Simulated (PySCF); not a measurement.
## Electronic structure of C5H9AlO3 in real space

Input file:

```
{"job": {"kind": "nmr", "xc": "PBE0", "basis": "pcSseg-1"}, "charge": 0, "multiplicity": 1}
C      2.641931    -0.759656     0.485232
O      1.637710     0.045505    -0.082414
C      1.989598     1.107798    -0.915383
C      0.914918     1.741263    -1.344016
Al    -0.338796     0.538753    -0.358052
O     -0.735752    -0.800977     0.657708
C     -2.113116    -0.941070     0.830432
C     -2.878281     0.188465     0.050762
O     -1.972784     1.001754    -0.604974
H      2.127483    -1.504176     1.088389
H      3.229275    -1.259393    -0.291793
H      3.305509    -0.165936     1.122054
H      3.050132     1.252725    -1.084373
H      0.939779     2.593076    -1.997785
H     -2.350793    -0.878727     1.897844
H     -2.426318    -1.921740     0.455989
H     -3.560773    -0.267143    -0.676141
H     -3.468482     0.786518     0.754863
```

Launched as:

```sh
OMP_NUM_THREADS=1 python probes_run.py task.json out
```

Geometry: GFN2-xTB.

All numbers below come from PBE0/pcSseg-1, SCF density, gas phase, non-relativistic (PySCF).

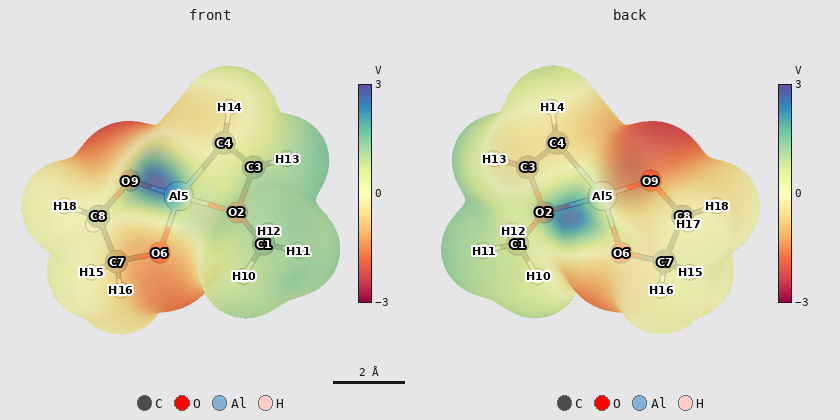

Figure 1. The molecular electrostatic potential painted on the density surface at 0.002 e/bohr³, seen from the front and from behind; the colour scale runs from red (negative) to blue (positive).

Describe the electrostatic potential map.

The most negative region (about −2.2 V, or −51 kcal/mol for a unit charge) lies over O9, the most positive (about +2.6 V, or +60 kcal/mol for a unit charge) over Al5. O9 is a likely acceptor of a hydrogen bond.

What dipole moment does the calculation give?

Its dipole moment is 4.52 D.

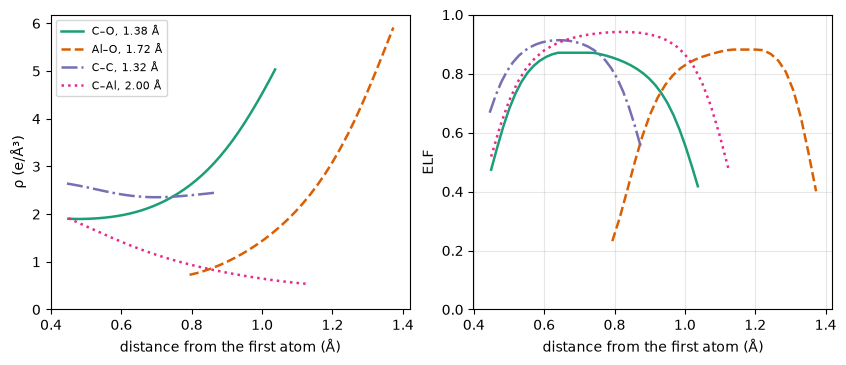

Figure 2. Electron density and ELF along straight lines between neighbouring atoms. The curves leave out the atomic cores.

Compare the contacts.

C–O (1.38 Å): the density is about 2.2 e/Å³ at the midpoint, with its minimum of 1.9 e/Å³ about 0.5 Å from C; the ELF peaks at about 0.85 between the atoms (a polar covalent bond).
Al–O (1.72 Å): ρ at the midpoint is about 0.87 e/Å³; the ELF peaks at about 0.90 in the valence shell of O, 0.6 Å from its nucleus, and is about 0.50 at the midpoint.
C–C (1.32 Å): the density is about 2.4 e/Å³ at the midpoint; the ELF peaks at about 0.90 between the atoms; a multiple bond.
C–Al (2.00 Å): ρ at the midpoint is about 0.65 e/Å³; the ELF peaks at about 0.95 between the atoms: a polar covalent bond.

Time and hardware: the PBE0/pcSseg-1 NMR shielding run behind this (18 atoms in its input) took 47 s on one thread of Arm Neoverse V1, with a peak memory of 0.92 GiB. The host was shared with other jobs, which can slow a run.
